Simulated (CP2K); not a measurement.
# A workflow on C2H2ClFO (SMILES O/C(F)=C\Cl)

We compute a geometry optimisation (GFN2-xTB), then vibrational wavenumbers of C2H2ClFO. 

Program for the calculation: CP2K 2026.2.

2 further runs of the same task are left out: 1 that didn't finish, 1 set aside as unsound or not needed.

### 1 The molecule

C2H2ClFO: 7 atoms, total charge 0, spin state singlet. SMILES: `O/C(F)=C\Cl`. All atoms were displaced at random from a relaxed shape. The run starts from this shape.

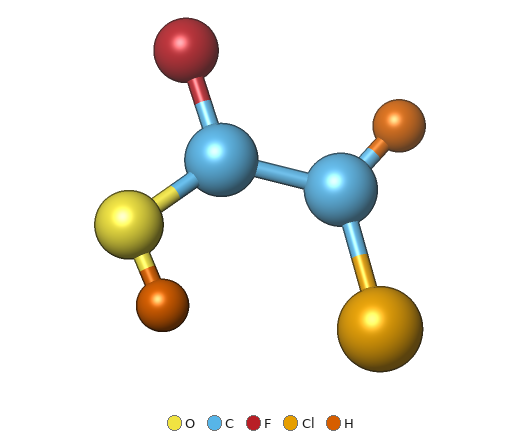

Viewed from a chosen angle; oxygen yellow, carbon blue, fluorine red, chlorine amber, hydrogen orange.

### 2 A geometry optimisation at GFN2-xTB (run 1)

File molecule.xyz:

```xyz
7

O     -0.686313    -0.318999     1.337870
C      0.229284    -0.445929     0.353870
F      1.039169    -1.451435     0.620449
C      0.350636     0.235295    -0.849866
Cl    -0.649436     1.521787    -1.116022
H     -1.179130     0.495762     1.086687
H      1.066457    -0.060178    -1.506896
```

File job.inp:

```
&GLOBAL
  PROJECT_NAME job
  RUN_TYPE GEO_OPT
  PRINT_LEVEL LOW
&END GLOBAL
&FORCE_EVAL
  METHOD Quickstep
  &DFT
    &QS
      METHOD XTB
      EPS_DEFAULT 1.0E-10
      &XTB
        GFN_TYPE TBLITE
        &TBLITE
          METHOD GFN2
        &END TBLITE
        CHECK_ATOMIC_CHARGES F
      &END XTB
    &END QS
    &POISSON
      PERIODIC NONE
      POISSON_SOLVER ANALYTIC
    &END POISSON
    &SCF
      SCF_GUESS ATOMIC
      EPS_SCF 1.0E-07
      MAX_SCF 150
      ADDED_MOS 2
      &DIAGONALIZATION
        ALGORITHM STANDARD
      &END DIAGONALIZATION
      &MIXING
        METHOD DIRECT_P_MIXING
        ALPHA 0.4
      &END MIXING
      &SMEAR ON
        METHOD FERMI_DIRAC
        ELECTRONIC_TEMPERATURE [K] 300
      &END SMEAR
    &END SCF
    &PRINT
      &MOMENTS
        PERIODIC F
        REFERENCE COM
        MAX_MOMENT 1
      &END MOMENTS
      &MULLIKEN OFF
      &END MULLIKEN
      &HIRSHFELD OFF
      &END HIRSHFELD
    &END PRINT
  &END DFT
  # atoms, cell and kinds
  &SUBSYS
    # box in angstrom
    &CELL
      ABC 12.2 13 12.8
      PERIODIC NONE
    &END CELL
    &TOPOLOGY
      COORD_FILE_NAME molecule.xyz
      COORD_FILE_FORMAT XYZ
      &CENTER_COORDINATES
      &END CENTER_COORDINATES
    &END TOPOLOGY
  &END SUBSYS
&END FORCE_EVAL
# ionic moves
&MOTION
  &GEO_OPT
    OPTIMIZER BFGS
    MAX_ITER 100
    MAX_FORCE 1.0E-04
    RMS_FORCE 6.7E-05
  &END GEO_OPT
  &PRINT
    &TRAJECTORY
      &EACH
        GEO_OPT 1
      &END EACH
    &END TRAJECTORY
    &FORCES ON
      &EACH
        GEO_OPT 1
      &END EACH
    &END FORCES
    &RESTART OFF
    &END RESTART
    &RESTART_HISTORY OFF
    &END RESTART_HISTORY
  &END PRINT
&END MOTION
```

Started as:

```bash
$ OMP_NUM_THREADS=1 cp2k.psmp -i job.inp -o job.out
```

The log of the run:

```text
CP2K| version string:                                       CP2K version 2026.2
 CP2K| Input file name                                                   job.inp

 GLOBAL| Basis set file name                                           BASIS_SET
 GLOBAL| Potential file name                                           POTENTIAL
 GLOBAL| Coordinate file name                                       molecule.xyz
 GLOBAL| Method name                                                        CP2K
 GLOBAL| Project name                                                        job
 GLOBAL| Run type                                                        GEO_OPT
 GLOBAL| FFT library                                                       FFTW3
 GLOBAL| Diagonalization library                                       ScaLAPACK
 GLOBAL| Global print level                                                  LOW
 GLOBAL| Total number of message passing processes                             1
 GLOBAL| Number of threads for this process                                    1
 GLOBAL| CPU model name                          Intel(R) Xeon(R) Platinum 8488C

 GENERATE|  Preliminary Number of Bonds generated:                             0
 GENERATE|  Achieved consistency in connectivity generation.

                  #####   #####        #     #   #     #       #
                 #     # #     #      #    ##### #     #   # #####  ####
                 #     # #           #       #   ###   #       #   #    #
                 #     #  #####     #        #   #  #  #   #   #   ######
                 #   # #       #   #         #   #   # #   #   #   #
                 #    #  #     #  #          #   #  #  # # #   #    #   #
                  #### #  #####  #           #   ###   ##  #   #     ###

                                   GFN2-xTB
                                 Version 0.0

 TOTAL NUMBERS AND MAXIMUM NUMBERS

  Total number of            - Atomic kinds:                                   5
                             - Atoms:                                          7
                             - Shell sets:                                    13
                             - Shells:                                        13
                             - Primitive Cartesian functions:                 49
                             - Cartesian basis functions:                     28
                             - Spherical basis functions:                     27

  Maximum angular momentum of the orbital basis functions:                     2

 SCF PARAMETERS         Density guess:                                    ATOMIC
                        --------------------------------------------------------
                        max_scf:                                             150
                        max_scf_history:                                       0
                        max_diis:                                              4
                        --------------------------------------------------------
                        eps_scf:                                        1.00E-07
                        eps_scf_history:                                0.00E+00
                        eps_diis:                                       1.00E-01
                        eps_eigval:                                     1.00E-05
                        --------------------------------------------------------
                        level_shift [a.u.]:                             0.000000
                        added MOs                                        12    0
                        --------------------------------------------------------
                        Mixing method:                           DIRECT_P_MIXING
                        --------------------------------------------------------
                        Smear method:                                FERMI_DIRAC
                        Electronic temperature [K]:                        300.0
                        Electronic temperature [a.u.]:                  9.50E-04
                        Accuracy threshold:                             1.00E-10
                        --------------------------------------------------------
                        No outer SCF

 BFGS| Use rational function optimization for step estimation:                NO
 BFGS| Use model Hessian for initial guess:                                  YES
 BFGS| Restart Hessian:                                                       NO
 BFGS| Trust radius:                                                       0.472

 *******************************************************************************
 ***                     STARTING GEOMETRY OPTIMIZATION                      ***
 ***                                   BFGS                                  ***
 *******************************************************************************

 Extrapolation method: initial_guess

 Number of electrons:                                                         30
 Number of occupied orbitals:                                                 15
 Number of molecular orbitals:                                                27

 Number of orbital functions:                                                 27
 Number of independent orbital functions:                                     27

 SCF WAVEFUNCTION OPTIMIZATION

[... 25 lines left out ...]
  Electrostatic energy:                                         0.02634717417348
[... 7 lines left out ...]
  Total energy (extrapolated to T->0):                        -18.61011930937688
[... 12 lines left out ...]
 OPT| Total energy [hartree]                                      -18.6101193094
[... 41 lines left out ...]
  Self-consistent dispersion energy:                           -0.00361441254793
[... 8 lines left out ...]
 TB_DIPOLE| Dipole type                                             non-periodic
[... 20 lines left out ...]
 OPT| Convergence limit for maximum step size                       0.0030000000
[... 11 lines left out ...]
 OPT| Convergence limit for RMS gradient                            0.0000670000
[... 41 lines left out ...]
  Electrostatic energy:                                         0.02689159504785
[... 7 lines left out ...]
  Total energy (extrapolated to T->0):                        -18.62045538589368
[... 12 lines left out ...]
 OPT| Total energy [hartree]                                      -18.6204553859
[... 18 lines left out ...]
 OPT| Maximum gradient is converged                                           NO
[... 41 lines left out ...]
  Repulsive potential energy:                                   0.11532127685576
[... 7 lines left out ...]
  Total energy:                                               -18.62080558682188
[... 6 lines left out ...]
 TB_DIPOLE| Derivative [a.u.]       0.00000000       0.00000000       0.00000000
[... 24 lines left out ...]
 OPT| Convergence limit for maximum gradient                        0.0001000000
[... 42 lines left out ...]
  Core Hamiltonian energy:                                    -18.75851279743340
[... 6 lines left out ...]
  Fermi energy:                                                -0.26620449801299
[... 7 lines left out ...]
 TB_DIPOLE| Moment [Debye]         -0.55944952       0.66301471      -0.10004914
[... 22 lines left out ...]
 OPT| RMS step size is converged                                              NO
[... 42 lines left out ...]
  *** SCF run converged in    13 steps ***
[... 7 lines left out ...]
  Electronic entropic energy:                                  -0.00000000000000
[... 7 lines left out ...]
 TB_DIPOLE| Moment [a.u.]          -0.21942371       0.25721946      -0.03736938
[... 22 lines left out ...]
 OPT| Convergence limit for RMS step size                           0.0015000000
[... 27 lines left out ...]
  Step     Update method      Time    Convergence         Total energy    Change
[... 21 lines left out ...]
  Non-self consistent dispersion energy:                        0.00000064345267
[... 8 lines left out ...]
 TB_DIPOLE| Ref. Point [Bohr]      11.47432813      12.59366113      11.99108952
[... 20 lines left out ...]
 OPT| Maximum step size is converged                                          NO
[... 11 lines left out ...]
 OPT| RMS gradient is converged                                               NO
[... 39 lines left out ...]
  Self-consistent dispersion energy:                           -0.00359618740220
[... 8 lines left out ...]
 TB_DIPOLE| Dipole type                                             non-periodic
[... 20 lines left out ...]
 OPT| Convergence limit for maximum step size                       0.0030000000
[... 11 lines left out ...]
 OPT| Convergence limit for RMS gradient                            0.0000670000
[... 39 lines left out ...]
  Electrostatic energy:                                         0.02693628717364
[... 7 lines left out ...]
  Total energy (extrapolated to T->0):                        -18.62098910220486
[... 12 lines left out ...]
 OPT| Total energy [hartree]                                      -18.6209891022
[... 18 lines left out ...]
 OPT| Maximum gradient is converged                                           NO
[... 39 lines left out ...]
  Repulsive potential energy:                                   0.11471266999364
[... 7 lines left out ...]
  Total energy:                                               -18.62098973825773
[... 6 lines left out ...]
 TB_DIPOLE| Derivative [a.u.]       0.00000000       0.00000000       0.00000000
[... 24 lines left out ...]
 OPT| Convergence limit for maximum gradient                        0.0001000000
[... 40 lines left out ...]
  Core Hamiltonian energy:                                    -18.75897250903982
[... 6 lines left out ...]
  Fermi energy:                                                -0.26615305829218

  Total energy:                                               -18.62098988413043
  Total energy (extrapolated to T->0):                        -18.62098988413043

 TB_DIPOLE| Dipole type                                             non-periodic
 TB_DIPOLE| Ref. Point [Bohr]      11.47317522      12.59219103      11.99716639
 TB_DIPOLE| Moment [a.u.]          -0.21503333       0.25402084      -0.04434334
 TB_DIPOLE| Moment [Debye]         -0.54656017       0.64565650      -0.11270952
 TB_DIPOLE| Derivative [a.u.]       0.00000000       0.00000000       0.00000000

 ENERGY| Total FORCE_EVAL ( QS ) energy [hartree]            -18.620989884130431

 OPT| **************************************************************************
 OPT| Step number                                                             10
 OPT| Optimization method                                                   BFGS
 OPT| Total energy [hartree]                                      -18.6209898841
 OPT| Effective energy change [hartree]                            -0.0000001459
 OPT| Predicted energy change [hartree]                            -0.0000001232
 OPT| Scaling factor                                                0.0000000000
 OPT| Step size                                                     0.0012838109
 OPT| Trust radius                                                  0.4724315332
 OPT| Decrease in energy                                                     YES
 OPT| Used time [s]                                                        0.041
 OPT|
 OPT| Maximum step size                                             0.0012838109
 OPT| Convergence limit for maximum step size                       0.0030000000
 OPT| Maximum step size is converged                                         YES
 OPT|
 OPT| RMS step size                                                 0.0004453780
 OPT| Convergence limit for RMS step size                           0.0015000000
 OPT| RMS step size is converged                                             YES
 OPT|
 OPT| Maximum gradient                                              0.0000650649
 OPT| Convergence limit for maximum gradient                        0.0001000000
 OPT| Maximum gradient is converged                                          YES
 OPT|
 OPT| RMS gradient                                                  0.0000285362
 OPT| Convergence limit for RMS gradient                            0.0000670000
 OPT| RMS gradient is converged                                              YES
 OPT| **************************************************************************
 OPT| Estimated peak process memory after this step [MiB]                    189

 *******************************************************************************
 ***                    GEOMETRY OPTIMIZATION COMPLETED                      ***
 *******************************************************************************

 write_final_structure: Optimization converged, writing XYZ file gladly:
  job-FINAL-1_10.xyz

 write_final_structure: Optimization converged, writing CIF file gladly:
  job-FINAL-1_10.cif

 write_final_structure: Done!

                    Reevaluating energy at the minimum

 Extrapolation method: ASPC

 Number of electrons:                                                         30
 Number of occupied orbitals:                                                 15
 Number of molecular orbitals:                                                27

 Number of orbital functions:                                                 27
 Number of independent orbital functions:                                     27

 SCF WAVEFUNCTION OPTIMIZATION

  Step     Update method      Time    Convergence         Total energy    Change
  ------------------------------------------------------------------------------
     1 TBLite/Diag 0.40E+00    0.0     6.0740E-09       -18.6209898841 -1.86E+01

  *** SCF run converged in     1 steps ***

  Core Hamiltonian energy:                                    -18.75897250865569
  Repulsive potential energy:                                   0.11464497227504
  Electrostatic energy:                                         0.02693433215520
  Self-consistent dispersion energy:                           -0.00359731726373
  Non-self consistent dispersion energy:                        0.00000063735877
  Correction for halogen bonding:                               0.00000000000000
  Electronic entropic energy:                                  -0.00000000000000
  Fermi energy:                                                -0.26615305874897

  Total energy:                                               -18.62098988413041
  Total energy (extrapolated to T->0):                        -18.62098988413041

 TB_DIPOLE| Dipole type                                             non-periodic
 TB_DIPOLE| Ref. Point [Bohr]      11.47317522      12.59219103      11.99716639
 TB_DIPOLE| Moment [a.u.]          -0.21503333       0.25402085      -0.04434337
 TB_DIPOLE| Moment [Debye]         -0.54656016       0.64565654      -0.11270959
 TB_DIPOLE| Derivative [a.u.]       0.00000000       0.00000000       0.00000000

 ENERGY| Total FORCE_EVAL ( QS ) energy [hartree]            -18.620989884130410

 MEMORY| Estimated peak process memory [MiB]                                 189

 -------------------------------------------------------------------------------
 -                                                                             -
 -                                T I M I N G                                  -
 -                                                                             -
 -------------------------------------------------------------------------------
 SUBROUTINE                       CALLS  ASD         SELF TIME        TOTAL TIME
                                MAXIMUM       AVERAGE  MAXIMUM  AVERAGE  MAXIMUM
 CP2K                                 1  1.0    0.004    0.004    0.460    0.460
 cp_geo_opt                           1  2.0    0.000    0.000    0.448    0.448
 geoopt_bfgs                          1  3.0    0.002    0.002    0.448    0.448
 cp_eval_at                          12  4.0    0.002    0.002    0.436    0.436
 qs_forces                           11  5.0    0.001    0.001    0.425    0.425
 qs_energies                         12  5.9    0.001    0.001    0.405    0.405
 scf_env_do_scf                      12  6.9    0.001    0.001    0.328    0.328
 scf_env_do_scf_inner_loop          150  8.0    0.030    0.030    0.327    0.327
 qs_scf_new_mos                     150  9.0    0.002    0.002    0.241    0.241
 cp_dbcsr_plus_fm_fm_t              173 10.9    0.002    0.002    0.133    0.133
 calculate_dm_sparse                162 10.0    0.001    0.001    0.126    0.126
 dbcsr_multiply_generic             218 12.0    0.008    0.008    0.114    0.114
 copy_dbcsr_to_fm                   346 10.5    0.003    0.003    0.062    0.062
 make_m2s                           436 13.0    0.004    0.004    0.061    0.061
 dbcsr_complete_redistribute        737 12.2    0.022    0.022    0.057    0.057
 -------------------------------------------------------------------------------

 -------------------------------------------------------------------------------
```

Run time: 1.4 s. Hardware: 1 thread of Intel Xeon Platinum 8488C (Sapphire Rapids), shared host; peak memory 0.19 GiB.

Step by step:

```tsv
step	energy from the first frame kept (eV)	largest force (eV/Å)
1	0.0000	1.9387
2	-0.0472	0.7154
3	-0.0568	0.5207
4	-0.0613	0.1331
5	-0.0616	0.0410
6	-0.0617	0.0116
7	-0.0617	0.0176
8	-0.0617	0.0182
9	-0.0618	0.0107
10	-0.0618	0.0047
11	-0.0618	0.0047
```

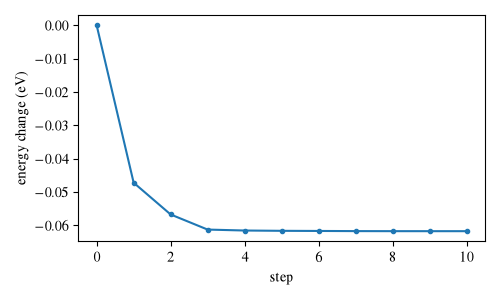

Energy along the run.

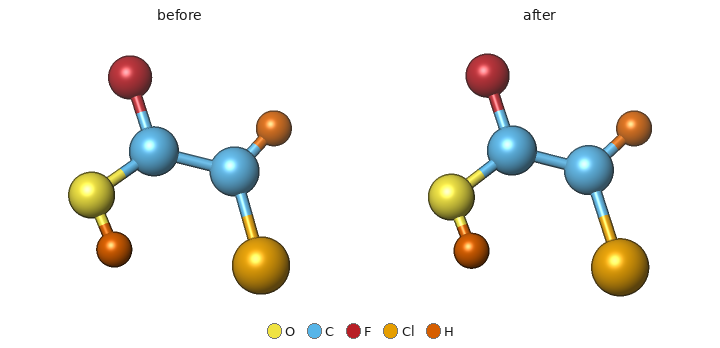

Before and after, at one scale.

After the run. Bond lengths: O1–C2 1.332 Å, C2–F3 1.333 Å, C2–C4 1.329 Å, C4–Cl5 1.731 Å, O1–H6 0.969 Å, C4–H7 1.073 Å. Angles: O1–C2–F3 111.7°, O1–C2–C4 128.3°, F3–C2–C4 120.0°, C2–C4–Cl5 119.8°, C2–O1–H6 109.1°, C2–C4–H7 123.5°, Cl5–C4–H7 116.8°.

(Continued in part 2 of 2.)
